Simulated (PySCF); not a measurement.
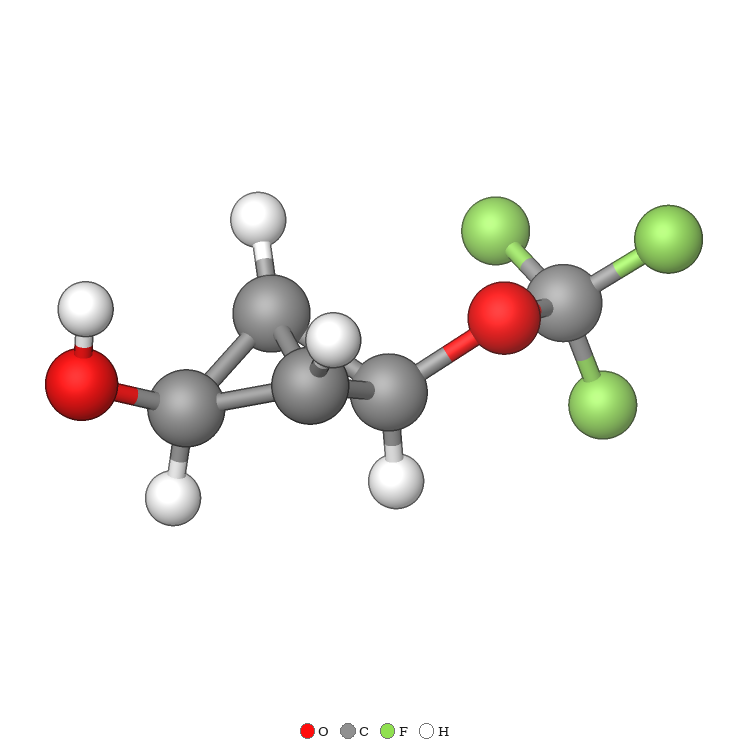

Geometry: a frame of a GFN2-xTB molecular-dynamics simulation, not a minimum. Level of theory: PBE0/pcSseg-1, gas phase (PySCF 2.14.0).

What is the HOMO energy (Kohn–Sham orbital)?

Answer. −7.95 eV.

What is the dipole moment?

Answer. 2.13 D.

Give the LUMO energy (Kohn–Sham orbital) at this level.

Answer. 1.04 eV.

Time and hardware: the PBE0/pcSseg-1 NMR shielding run behind this (15 atoms in its input) needed 78 s on one thread (processor not recorded).
